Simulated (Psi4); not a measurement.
# PBE/6-31G(d) (density fitting with def2-universal-jkfit, spherical functions, sweep point 3) run of F2Li2 ((LiF)2 ring)

What is the vertical electron affinity of F2Li2 ((LiF)2 ring) at PBE/6-31G* (density fitting with def2-universal-jkfit, spherical functions, sweep point 3)? 

The calculation is run with Psi4 1.11.

## 1. The molecule

F2Li2: 4 atoms, total charge 0, spin state singlet. The shape comes from GFN2-xTB, which is rough for such elements, and wasn't checked as a minimum.

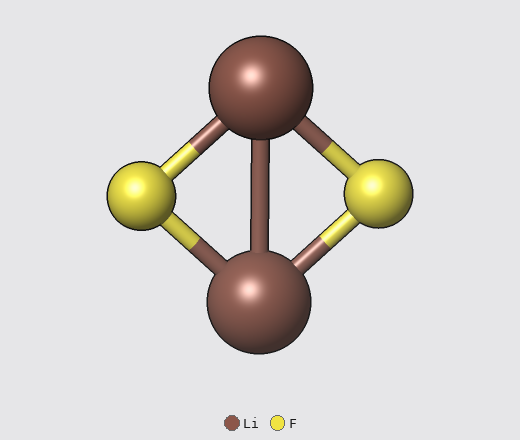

The structure, seen from a chosen angle (lithium brown, fluorine yellow).

## 2. The energy at PBE/6-31G(d) (density fitting with def2-universal-jkfit, spherical functions, sweep point 3)

f2li2.py

```python
import psi4

psi4.set_memory('1600 MB')
psi4.set_num_threads(1)
psi4.core.set_output_file('run.log', False)

m = psi4.geometry("""
0 1
Li     1.37776152     1.20804522     1.15382898
F      0.32202823     1.42251024    -1.86697382
Li    -1.37785601    -1.20993495    -1.15428251
F     -0.32191485    -1.42062051     1.86742736
units bohr
symmetry c1
""")

psi4.set_options(dict(reference='rks', puream=True, scf_type='df', dft_radial_points=99, dft_spherical_points=590, df_basis_scf='def2-universal-jkfit'))

e, wfn = psi4.energy('pbe/6-31G*', molecule=m, return_wfn=True)
print(f'pbe/6-31G* energy: {e:.10f} Eh')
```

Started as:

```sh
python f2li2.py
```

run.log, cut to the lines that bear on the results:

```text
[...]
  Running in c1 symmetry.
[...]
  Nuclear repulsion =   52.822149329025862
[...]
  Multiplicity = 1
[...]
  Nalpha       = 12
  Nbeta        = 12
[...]
    Number of basis functions: 56
[...]
   @DF-RKS iter   1:  -214.42586234261350   -5.65416e-01   1.53100e-02 DIIS/ADIIS
[...]
   @DF-RKS iter   8:  -214.68434494887759   -1.42063e-07   7.75927e-07 DIIS
[...]
    Orbital Energies [Eh]
    ---------------------
    Doubly Occupied:
       1A    -24.142496     2A    -24.142413     3A     -1.808674
       4A     -1.805982     5A     -0.932657     6A     -0.926069
       7A     -0.275283     8A     -0.269155     9A     -0.260971
      10A     -0.257463    11A     -0.233651    12A     -0.226410
[...]
  @DF-RKS Final Energy:  -214.68434494887759
   => Energetics <=
    Nuclear Repulsion Energy =             52.8221493290258621
    One-Electron Energy =                -406.8424478839452263
    Two-Electron Energy =                 163.9987358456771176
    DFT Exchange-Correlation Energy =     -24.6627822396353515
    Empirical Dispersion Energy =           0.0000000000000000
    VV10 Nonlocal Energy =                  0.0000000000000000
    Total Energy =                       -214.6843449488775946
[...]
 Multipole Moments:
 ------------------------------------------------------------------------------------
     Multipole            Electronic (a.u.)      Nuclear  (a.u.)        Total (a.u.)
 ------------------------------------------------------------------------------------
 L = 1.  Multiply by 2.5417464519 to convert [e a0] to [Debye]
 Dipole X            :         -0.0005735            0.0000491           -0.0005244
 Dipole Y            :         -0.0037777            0.0008933           -0.0028844
 Dipole Z            :         -0.0010376            0.0002144           -0.0008232
 Magnitude           :                                                    0.0030450
[...]
```

The script printed:

```text
pbe/6-31G* energy: -214.6843449489 Eh
```

Wall time 3 s (1 thread of AMD EPYC 9R45 (Zen 5), shared host); peak memory 0.54 GiB.

## 3. The doublet anion, same level

calc.py

```python
import psi4

psi4.set_memory(1600000000)
psi4.set_num_threads(1)
psi4.core.set_output_file('output.dat', False)

geom = psi4.geometry("""
-1 2
Li     1.37776152     1.20804522     1.15382898
F      0.32202823     1.42251024    -1.86697382
Li    -1.37785601    -1.20993495    -1.15428251
F     -0.32191485    -1.42062051     1.86742736
units au
symmetry c1
""")

options = {'basis': '6-31G*', 'reference': 'uks', 'puream': True, 'scf_type': 'df', 'dft_radial_points': 99, 'dft_spherical_points': 590, 'df_basis_scf': 'def2-universal-jkfit', 'maxiter': 150}
psi4.set_options(options)

result, w = psi4.energy("pbe", molecule=geom, return_wfn=True)
print(f'pbe energy: {result:.10f} Eh')
```

Started as:

```sh
python calc.py
```

output.dat, cut to the lines that bear on the results:

```text
[...]
  Running in c1 symmetry.
[...]
  Nuclear repulsion =   52.822149329025862
[...]
  Multiplicity = 2
[...]
  Nalpha       = 13
  Nbeta        = 12
[...]
    Number of basis functions: 56
[...]
   @DF-UKS iter   1:  -214.35787049736177   -4.97424e-01   1.57806e-02 DIIS/ADIIS
[...]
   @DF-UKS iter  13:  -214.67339143679749   -7.65848e-07   2.70600e-07 DIIS
[...]
   @S^2 Observed:                7.502287538E-01
[...]
  @DF-UKS Final Energy:  -214.67339143679749
   => Energetics <=
    Nuclear Repulsion Energy =             52.8221493290258621
    One-Electron Energy =                -410.5806480059408159
    Two-Electron Energy =                 167.8532157367552600
    DFT Exchange-Correlation Energy =     -24.7681084966378009
    Empirical Dispersion Energy =           0.0000000000000000
    VV10 Nonlocal Energy =                  0.0000000000000000
    Total Energy =                       -214.6733914367974876
[...]
 Multipole Moments:
 ------------------------------------------------------------------------------------
     Multipole            Electronic (a.u.)      Nuclear  (a.u.)        Total (a.u.)
 ------------------------------------------------------------------------------------
 L = 1.  Multiply by 2.5417464519 to convert [e a0] to [Debye]
 Dipole X            :          0.0029716            0.0000491            0.0030207
 Dipole Y            :          0.0021661            0.0008933            0.0030594
 Dipole Z            :          0.0030185            0.0002144            0.0032329
 Magnitude           :                                                    0.0053792
[...]
```

On the terminal:

```text
pbe energy: -214.6733914368 Eh
```

Wall time 6 s (1 thread of AMD EPYC 9R45 (Zen 5), shared host); peak memory 0.54 GiB.

## 4. What came out

At PBE/6-31G* (density fitting with def2-universal-jkfit, spherical functions, sweep point 3):

| quantity | value |
| --- | --- |
| singlet F2Li2: total energy | -214.68434 Eh |
| singlet F2Li2: dipole moment | 0.01 D |
| singlet F2Li2: HOMO energy | -6.16 eV |
| singlet F2Li2: LUMO energy | -0.87 eV |
| singlet F2Li2: HOMO–LUMO gap | 5.29 eV |
| doublet anion: total energy | -214.67339 Eh |
| doublet anion: HOMO energy (highest over α and β) | 1.82 eV |
| doublet anion: LUMO energy (lowest over α and β) | 1.99 eV |
| doublet anion: ⟨S²⟩ | 0.750 |
| vertical electron affinity (to the doublet anion) | -0.298 eV |

In words: The anion lies 0.30 eV (28.8 kJ/mol) above the neutral: the electron isn't bound at this level, and such a value depends on the basis. Without diffuse functions anions come out too high. The HOMO of this anion lies above zero, so its frontier levels hang on the basis. The HOMO (doublet anion) lies at positive energy, 1.82 eV, as semi-local functionals often give for anions: either the electron is unbound or self-interaction and a compact basis push the level up; values depend on the basis.
